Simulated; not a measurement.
# BiW: what a guessed cell relaxes into, part 2 of 2

Where does this trial cell of BiW go when cell and atoms are let free?

DFT PBE, scalar-relativistic, plane waves, PAW. Earlier steps stand in the parts before.

### Step 4. Full relaxation

The end of the coarse run is made exact in the group found at a tolerance of 0.06 Å and reduced to its primitive cell.

Input file input.yaml:

```yaml
crystal:
  lattice:
    - [3.4437910836, 0.0, 0.0]
    - [0.0, 3.4437910836, 0.0]
    - [0.0, 0.0, 3.4437910836]
  atoms:
    - { symbol: Bi, position: [0.5, 0.5, 0.5] }
    - { symbol: W, position: [0.0, 0.0, 0.0] }
basis:
  ecutwfc: 420
kpoints:
  mp_grid: { grid: [16, 16, 16] }
hamiltonian:
  xc: pbe
scf:
  occupations: { method: gaussian, width: 0.1 }
output:
  forces: true
  stress: true
  eigenvalues: true
  write_density: true
  write_potential: true
  elf: true
  volumetric_format: npy
relax:
  adjacent_minimum: "off"
  f_tol: 0.01
  max_steps: 80
  cell: { stress_tol: 0.05 }
```

On the command line:

```sh
$ dft run input.yaml --threads 1 --pin off --max-ram 2560MiB --backend cpu --events-out ev --progress --plain --runs-dir out
```

What it wrote:

```text
Warning: RAYON_NUM_THREADS=1 ignored (pool sized by the plan → 1); use --threads N
Engine: dft, aarch64-unknown-linux-gnu
Pseudopotentials: kind: paw
Pseudopotential: Bi, paw, valence charge 15, recommended cutoff 420 eV (normal), Bi.paw
Pseudopotential: W, paw, valence charge 14, recommended cutoff 420 eV (normal), W.paw
Functional definition: PBE
  parameter kappa = 0.804
  parameter beta = 0.06672455060314922
  exchange = pbe_x(kappa = kappa, mu = beta*pi^2/3)
  correlation = pbe_c(beta = beta)
Crystal: 2 atoms, lattice volume = 40.842 Å³
Basis set: ecut = 420 eV, 799 PW (Γ), exchange–correlation on 48×48×48 points (8 copies of the dense FFT grid, shifted against one another)
Bands: 19, of which v1, the nominal top of the filled ones, is band 15 counted from 1 (14 counted from 0)
Symmetry: 48 space group operations
Space group: Pm-3m (ITA 221), of the structure as read, at distance tolerance 3.4e-5 Å
k-points: 165 of 4096
Non-local potential: Bi, projectors of the file, l = 0: 2, l = 1: 2, l = 2: 2, l = 3: 2
Non-local potential: W, projectors of the file, l = 0: 3, l = 1: 2, l = 2: 2, l = 3: 1
PAW form: soft (Blöchl's): semilocal exchange-correlation on the pseudo side does not see the compensation charge
PAW one-centre angular grid: Bi, 590 points (default); XC on 64 Gauss nodes
PAW one-centre angular grid: W, 590 points (default); XC on 64 Gauss nodes
Initial density: superposition of atomic densities (neutral atoms: chi_scale 0, normalization atom), corrected by the library's trained network
Initial wavefunctions: pseudopotential atomic-orbital guess
Functional: x = pbe(κ = 0.804, μ = 0.2195149727645171), c = pbe(β = 0.06672455060314922)
SCF iter   1: F=—  HF=-22778.947863 eV  |F-HF|=—  |Δ(HF+E_count)|=         —  Δρ=5.61e-3  dr2=7.11e-3  ethr=1.77e-3  ⟨swp⟩=5.1  Hψ=13442  notcnv=0
preconditioner: auto → none  [metal: Δε(μ)=0.005 eV  Ē_g=16.202 eV  σ=0.100 eV  W_gap=0.03  n_scr=6 (ndim 8)  ℏωp=26.6 eV  f_vac=0.000  D(μ)=2.41/eV (n_scr^D=26)  sad-step TF]
SCF iter   2: F=—  HF=-22778.949017 eV  |F-HF|=—  |Δ(HF+E_count)|=   1.15e-3  Δρ=3.41e-3  dr2=3.39e-3  ethr=2.45e-5  ⟨swp⟩=1.7  Hψ=4821  notcnv=0
SCF iter   3: F=—  HF=-22778.949009 eV  |F-HF|=—  |Δ(HF+E_count)|=   7.43e-6  Δρ=3.08e-4  dr2=1.87e-5  ethr=1.17e-5  ⟨swp⟩=2.0  Hψ=3579  notcnv=0
SCF iter   4: F=—  HF=-22778.948958 eV  |F-HF|=—  |Δ(HF+E_count)|=   5.13e-5  Δρ=3.88e-5  dr2=3.90e-7  ethr=6.44e-8  ⟨swp⟩=2.6  Hψ=5098  notcnv=0
iter 5 did not close the SCF: its close was put off for the readings that it lacked (scf_convergence_deferred on its scf_iter line)
SCF iter   5: F=-22778.948958 eV  HF=-22778.948958 eV  |F-HF|=4.46e-8  |Δ(HF+E_count)|=   2.60e-8  Δρ=1.01e-5  dr2=5.71e-8  ethr=1.35e-9  ⟨swp⟩=2.0  Hψ=5436  notcnv=0
SCF iter   6: F=-22778.948958 eV  HF=-22778.948958 eV  |F-HF|=3.40e-9  |Δ(HF+E_count)|=   8.65e-9  Δρ=2.69e-6  dr2=4.53e-9  ethr=1.97e-10  ⟨swp⟩=7.6  Hψ=19714  notcnv=0
SCF 1 converged in 6 iterations: F = -22778.948958 eV  dr2 = 4.53e-9
relax step   1: F+E_penalty+E_count = -22778.94895772 eV  Δ(F+E_penalty+E_count) = +0.000e0 eV  max|allowed force component| = 2.211e-28 eV/Å  Δτ_max = 0.0000 Å  P = -0.531 GPa  Ω = 40.842 Å³  (6 SCF iters, dr2 threshold 1.00e-7 eV, accepted)
Crystal: 2 atoms, lattice volume = 40.370 Å³
Basis set: ecut = 420 eV, 751 PW (Γ), exchange–correlation on 48×48×48 points (8 copies of the dense FFT grid, shifted against one another)
Initial density: handed on by an earlier stage of this run
Initial wavefunctions: those handed on with the density
iter 1 solved again at ethr=7.07e-7 eV; its pass at ethr=3.10e-3 eV (dr2=2.05e-4 eV) is discarded
SCF iter   1: F=—  HF=-22778.948306 eV  |F-HF|=—  |Δ(HF+E_count)|=         —  Δρ=5.52e-4  dr2=2.81e-4  ethr=7.07e-7  ⟨swp⟩=3.0  Hψ=17247  notcnv=0
preconditioner: auto → none  [metal: Δε(μ)=0.004 eV  Ē_g=16.232 eV  σ=0.100 eV  W_gap=0.02  n_scr=6 (ndim 8)  ℏωp=26.8 eV  f_vac=0.000  D(μ)=2.36/eV (n_scr^D=26)]
SCF iter   2: F=—  HF=-22778.948243 eV  |F-HF|=—  |Δ(HF+E_count)|=   6.27e-5  Δρ=2.11e-4  dr2=3.45e-5  ethr=7.07e-7  ⟨swp⟩=2.3  Hψ=4526  notcnv=0
SCF iter   3: F=—  HF=-22778.948197 eV  |F-HF|=—  |Δ(HF+E_count)|=   4.59e-5  Δρ=2.91e-5  dr2=5.27e-7  ethr=1.19e-7  ⟨swp⟩=2.0  Hψ=3667  notcnv=0
iter 4 did not close the SCF: its close was put off for the readings that it lacked (scf_convergence_deferred on its scf_iter line)
SCF iter   4: F=-22778.948197 eV  HF=-22778.948197 eV  |F-HF|=6.20e-9  |Δ(HF+E_count)|=   9.23e-8  Δρ=6.06e-6  dr2=3.79e-9  ethr=1.82e-9  ⟨swp⟩=2.8  Hψ=5067  notcnv=0
iter 5 did not close the SCF: its close was put off for the readings that it lacked (scf_convergence_deferred on its scf_iter line)
SCF iter   5: F=-22778.948197 eV  HF=-22778.948197 eV  |F-HF|=1.93e-10  |Δ(HF+E_count)|=   7.35e-9  Δρ=1.17e-6  dr2=1.95e-10  ethr=1.31e-11  ⟨swp⟩=2.0  Hψ=5506  notcnv=0
SCF iter   6: F=-22778.948197 eV  HF=-22778.948197 eV  |F-HF|=7.28e-12  |Δ(HF+E_count)|=  2.58e-10  Δρ=1.59e-7  dr2=3.64e-12  ethr=1.00e-12  ⟨swp⟩=4.8  Hψ=16021  notcnv=0
SCF 2 converged in 6 iterations: F = -22778.948197 eV  dr2 = 3.64e-12
relax step   2: F+E_penalty+E_count = -22778.94819683 eV  Δ(F+E_penalty+E_count) = +7.609e-4 eV  max|allowed force component| = 6.048e-30 eV/Å  Δτ_max = 0.0000 Å  P = +1.172 GPa  Ω = 40.370 Å³  energy of the carried Pulay correction = +1.551e-4 eV  (6 SCF iters, dr2 threshold 2.00e-7 eV, rejected (line search))
Crystal: 2 atoms, lattice volume = 40.694 Å³
iter 1 solved again at ethr=3.54e-7 eV; its pass at ethr=3.10e-3 eV (dr2=1.03e-4 eV) is discarded
SCF iter   1: F=—  HF=-22778.949326 eV  |F-HF|=—  |Δ(HF+E_count)|=         —  Δρ=3.84e-4  dr2=1.39e-4  ethr=3.54e-7  ⟨swp⟩=3.0  Hψ=17192  notcnv=0
preconditioner: auto → none  [metal: Δε(μ)=0.004 eV  Ē_g=16.199 eV  σ=0.100 eV  W_gap=0.02  n_scr=6 (ndim 8)  ℏωp=26.7 eV  f_vac=0.000  D(μ)=2.39/eV (n_scr^D=26)]
SCF iter   2: F=—  HF=-22778.949295 eV  |F-HF|=—  |Δ(HF+E_count)|=   3.12e-5  Δρ=1.47e-4  dr2=1.70e-5  ethr=3.54e-7  ⟨swp⟩=2.4  Hψ=4607  notcnv=0
SCF iter   3: F=—  HF=-22778.949251 eV  |F-HF|=—  |Δ(HF+E_count)|=   4.37e-5  Δρ=2.13e-5  dr2=2.89e-7  ethr=5.87e-8  ⟨swp⟩=2.0  Hψ=3658  notcnv=0
SCF iter   4: F=—  HF=-22778.949257 eV  |F-HF|=—  |Δ(HF+E_count)|=   6.15e-6  Δρ=4.44e-6  dr2=2.01e-9  ethr=9.95e-10  ⟨swp⟩=2.6  Hψ=5084  notcnv=0
SCF iter   5: F=—  HF=-22778.949257 eV  |F-HF|=—  |Δ(HF+E_count)|=   3.92e-9  Δρ=8.55e-7  dr2=9.84e-11  ethr=6.94e-12  ⟨swp⟩=2.0  Hψ=5058  notcnv=0
SCF iter   6: F=-22778.949257 eV  HF=-22778.949257 eV  |F-HF|=0.00e0  |Δ(HF+E_count)|=  1.02e-10  Δρ=1.15e-7  dr2=2.01e-12  ethr=1.00e-12  ⟨swp⟩=6.1  Hψ=14281  notcnv=0
SCF 3 converged in 6 iterations: F = -22778.949257 eV  dr2 = 2.01e-12
relax step   3: F+E_penalty+E_count = -22778.94925706 eV  Δ(F+E_penalty+E_count) = -2.993e-4 eV  max|allowed force component| = 3.366e-29 eV/Å  Δτ_max = 0.0000 Å  P = -0.008 GPa  Ω = 40.694 Å³  energy of the carried Pulay correction = +4.856e-5 eV  (6 SCF iters, accepted)
Initial wavefunctions: pseudopotential atomic-orbital guess (no wavefunctions were taken with the density)
iter 1 solved again at ethr=3.46e-9 eV; its pass at ethr=3.10e-3 eV (dr2=1.00e-6 eV) is discarded
SCF iter   1: F=—  HF=-22778.949246 eV  |F-HF|=—  |Δ(HF+E_count)|=         —  Δρ=7.17e-6  dr2=3.56e-9  ethr=3.46e-9  ⟨swp⟩=5.4  Hψ=25890  notcnv=0
preconditioner: auto → none  [metal: Δε(μ)=0.004 eV  Ē_g=16.191 eV  σ=0.100 eV  W_gap=0.02  n_scr=6 (ndim 8)  ℏωp=26.7 eV  f_vac=0.000  D(μ)=2.39/eV (n_scr^D=26)]
SCF iter   2: F=—  HF=-22778.949206 eV  |F-HF|=—  |Δ(HF+E_count)|=   4.07e-5  Δρ=3.67e-6  dr2=7.67e-10  ethr=1.23e-11  ⟨swp⟩=2.0  Hψ=5546  notcnv=0
iter 3 did not close the SCF: its close was put off for the readings that it lacked (scf_convergence_deferred on its scf_iter line)
SCF iter   3: F=-22778.949206 eV  HF=-22778.949206 eV  |F-HF|=2.55e-11  |Δ(HF+E_count)|=  6.55e-10  Δρ=4.55e-7  dr2=1.14e-11  ethr=2.65e-12  ⟨swp⟩=2.9  Hψ=5786  notcnv=0
iter 4 did not close the SCF: its close was put off for the readings that it lacked (scf_convergence_deferred on its scf_iter line)
SCF iter   4: F=-22778.949206 eV  HF=-22778.949206 eV  |F-HF|=7.28e-12  |Δ(HF+E_count)|=  3.27e-11  Δρ=4.63e-8  dr2=2.01e-13  ethr=1.00e-12  ⟨swp⟩=1.0  Hψ=3135  notcnv=0
iter 5 did not close the SCF: its close was put off for the readings that it lacked (scf_convergence_deferred on its scf_iter line)
SCF iter   5: F=-22778.949206 eV  HF=-22778.949206 eV  |F-HF|=3.64e-12  |Δ(HF+E_count)|=    0.00e0  Δρ=4.76e-9  dr2=4.58e-15  ethr=1.00e-12  ⟨swp⟩=1.0  Hψ=3135  notcnv=0
iter 6 did not close the SCF: its close was put off for the readings that it lacked (scf_convergence_deferred on its scf_iter line)
SCF iter   6: F=-22778.949206 eV  HF=-22778.949206 eV  |F-HF|=3.64e-12  |Δ(HF+E_count)|=  3.64e-12  Δρ=9.79e-10  dr2=2.85e-16  ethr=1.00e-12  ⟨swp⟩=1.0  Hψ=3135  notcnv=0
SCF iter   7: F=-22778.949206 eV  HF=-22778.949206 eV  |F-HF|=0.00e0  |Δ(HF+E_count)|=  7.28e-12  Δρ=3.24e-10  dr2=2.25e-17  ethr=1.00e-12  ⟨swp⟩=3.0  Hψ=9092  notcnv=0
SCF 4 converged in 7 iterations: F = -22778.949206 eV  dr2 = 2.25e-17
relax step   4: F+E_penalty+E_count = -22778.94920555 eV  Δ(F+E_penalty+E_count) = +5.151e-5 eV  max|allowed force component| = 5.759e-29 eV/Å  Δτ_max = 0.0000 Å  P = -0.008 GPa  Ω = 40.694 Å³  stress off target by 7.93e-3 GPa  SCF on the basis re-selected at this cell (its energy is not comparable with the rows above)  (7 SCF iters)
basis re-selected at this cell: Δ(F+E_penalty+E_count) = +5.151e-5 eV, ΔP = +0.000 GPa vs the last step (what re-selecting the basis moved, of the pressure what is left beyond the Pulay correction that the steps carried, after the strain that the cell walked since its last selection, with what the two solves' SCF thresholds leave and, on support functions, any second-order correction that the steps lacked; it is no measure of the basis error at this ecutwfc). This SCF's stress stands 7.93e-3 GPa from its target on what of the cell is left free (relax.cell.stress_tol is 5.00e-2 GPa) and its largest allowed force component is 5.76e-29 eV/Å (relax.f_tol is 1.00e-2 eV/Å): within both
SCF converged after 7 iterations
Free energy (F): -22778.949206 eV
Harris-Foulkes:  -22778.949206 eV  (|F-HF|=0.00e0)
Internal energy: -22778.937267 eV  (E = F + TS)
E sigma→0 (E₀):  -22778.943236 eV
Entropy (-TS):   -0.011939 eV (-5.969 meV/atom)
Fermi energy:    18.343186 eV
--- Per-component energies (eV) ---
  E_band       = -123.044122
  E_kinetic    = 754.069330
  E_local      = -1848.111692  (includes V_loc(G=0)·N_el)
  E_nonlocal   = 564.249592
  E_hartree    = 601.485501
  E_xc         = -416.474328
  E_vxc        = -381.273775  (∫ρ·V_xc dr)
  E_paw        = -19228.794882  (= ΣΔE_a)
  E_vpaw       = -414.948069  (= ΣTr[D̂ρ^β])
  E_aug_tail   = -0.000509  (compensation charges beyond the density's cutoff)
  E_ewald      = -3205.360277
  E_smearing   = -0.011939  (= −TS)
  E_closure    = -0.000000  (closes the sum)
  Σ components = -22778.949206   (vs F -22778.949206, Δ=0.00e0)
--- Forces (eV/Å), atoms counted from 1 ---
  atom   1  Bi    -0.00000000    -0.00000000     0.00000000
  atom   2  W     -0.00000000     0.00000000    -0.00000000
  max |Σ_I F_I| component: 1.20e-28 eV/Å
--- Stress (GPa, compression-positive) ---
       -0.007931      -0.000000       0.000000
       -0.000000      -0.007931       0.000000
        0.000000       0.000000      -0.007931
  P = ⅓ Tr σ = -0.0079 GPa (-0.079 kbar)
--- Band table (eV; the first three rows and the last of 165) ---
  k-point 0: bands = ["-55.7360", "-19.9495", "-19.9495", "-19.9495", "-4.6451", "-4.6451", "-4.4669", "-4.4669", "-4.4669", "4.2908", "15.7708", "15.7708", "19.0904", "19.0904", "19.0904", "19.1366", "19.1366", "19.1366", "20.9364"]
  k-point 1: bands = ["-55.7359", "-19.9533", "-19.9493", "-19.9493", "-4.6446", "-4.6381", "-4.4684", "-4.4684", "-4.4664", "4.3443", "15.6851", "15.7809", "18.4818", "18.4818", "18.5955", "19.1337", "19.8015", "19.8015", "21.5427"]
  k-point 2: bands = ["-55.7357", "-19.9639", "-19.9486", "-19.9486", "-4.6430", "-4.6182", "-4.4728", "-4.4728", "-4.4653", "4.5034", "15.2995", "15.8101", "17.9134", "17.9134", "18.0320", "19.1253", "20.5406", "20.5406", "22.5394"]
  k-point 164: bands = ["-55.7284", "-20.0261", "-20.0261", "-20.0261", "-4.5612", "-4.5612", "-4.5612", "-4.3516", "-4.3516", "9.3407", "12.8479", "12.8479", "12.8479", "20.5147", "20.5147", "20.7646", "20.7646", "20.7646", "22.0036"]
--- Relaxed structure (3 steps of the walk, 2 accepted, 1 SCFs on fresh bases) ---
  F+E_penalty+E_count = -22778.94920555 eV   max|allowed force component| = 5.759e-29 eV/Å   (the final SCF, on the basis selected at the relaxed cell)
  cell:  # Å, volume = 40.6938 Å³
    - [3.439613053362977, -1.9259299443872356e-34, 0.0]
    - [-6.419766481290786e-35, 3.439613053362977, -5.617295671129437e-35]
    - [0.0, -5.617295671129437e-35, 3.439613053362977]
  atoms:
    - { symbol: Bi, position: [0.49999999999999994, 0.49999999999999994, 0.49999999999999994] }
    - { symbol: W, position: [-1.1868084973014309e-46, -9.363352709384397e-97, 2.2541451703578456e-131] }
```

It took 28 s on 1 thread of Arm Neoverse V1, shared host; peak memory 0.41 GiB.

Relaxation path:

| step | energy from step 1 (eV/cell) | largest force component (eV/Å) | pressure (GPa) | volume (Å³) |
| --- | --- | --- | --- | --- |
| 1 | 0.0000 | 0.0000 | -0.53 | 40.84 |
| 2 | 0.0008 | 0.0000 | 1.17 | 40.37 |
| 3 | -0.0003 | 0.0000 | -0.01 | 40.69 |
| 4 | -0.0002 | 0.0000 | -0.01 | 40.69 |

Step 1 is the start. Step 4 repeats the geometry before it on a plane-wave basis chosen anew for that cell, so its energy need not be comparable with the rows above. Step 2 was tried and not accepted.

|  | before | after | change |
| --- | --- | --- | --- |
| a (Å) | 3.444 | 3.440 | -0.1 % |
| b (Å) | 3.444 | 3.440 | -0.1 % |
| c (Å) | 3.444 | 3.440 | -0.1 % |
| volume (Å³/atom) | 20.42 | 20.35 | -0.4 % |
| shortest distance (Å) | 2.982 | 2.979 | -0.1 % |
| space group (0.01 Å) | Pm-3m | Pm-3m | same |

Forces and stress were held to the start's 48 operations: a distortion of lower symmetry was not tested.

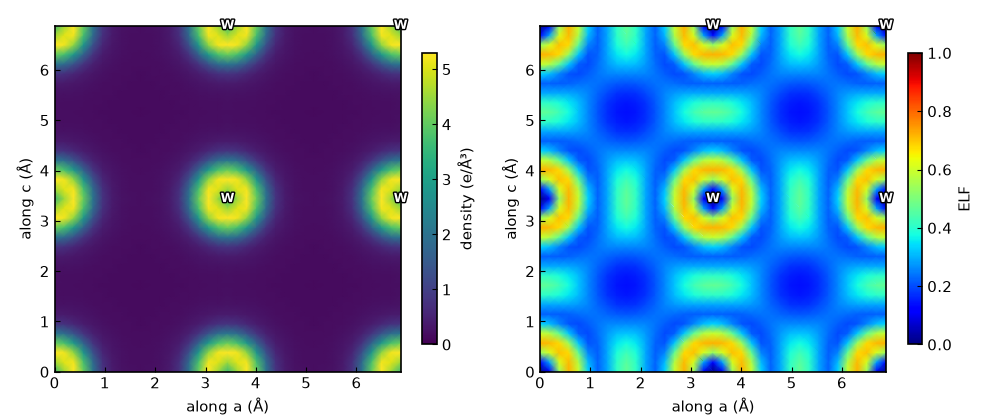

Density (left) and ELF (right) in a lattice plane of the grid's cell (edges 3.44 and 3.44 Å, at 0.000 of the third edge), which holds W. Only atoms in the plane are labelled. Both are smooth fields of the valence electrons: close to the nuclei they are not physical.

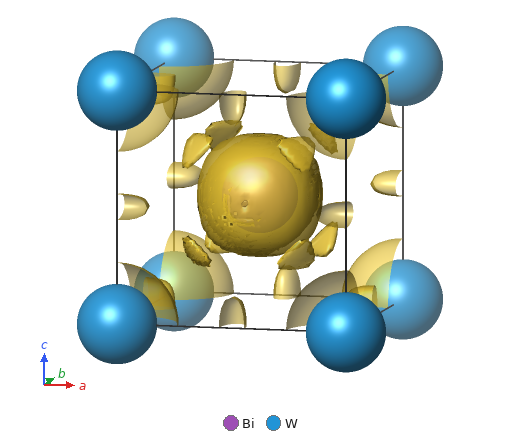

Surface of ELF = 0.41, drawn in one cell.

Outside the cores ELF peaks at 0.47 between the atoms, 1.7 Å from W.

### Step 5. What came out

This closing draws on all 2 parts. Changes of volume or cell count from the first structure of part 1.

```
                              quantity                                                                      value
symmetry at the end (tolerance 0.05 Å)                                                space group Pm-3m (No. 221)
                     conventional cell  a = 3.440 Å, b = 3.440 Å, c = 3.440 Å, α = 90.00°, β = 90.00°, γ = 90.00°
                                volume                                                              20.35 Å³/atom
              energy over the elements                                                              +1.22 eV/atom
                       gap on the mesh                                                               none (metal)
```

In words: The symmetry goes from space group R-3m (No. 166) to space group Pm-3m (No. 221), and the volume per atom shrinks by 17.3 % from the first guess. With a positive formation energy it can't be a ground state. No finished test with a distortion of lower symmetry is shown, so the end may be a saddle point. The runs treat Bi, W without spin-orbit coupling.
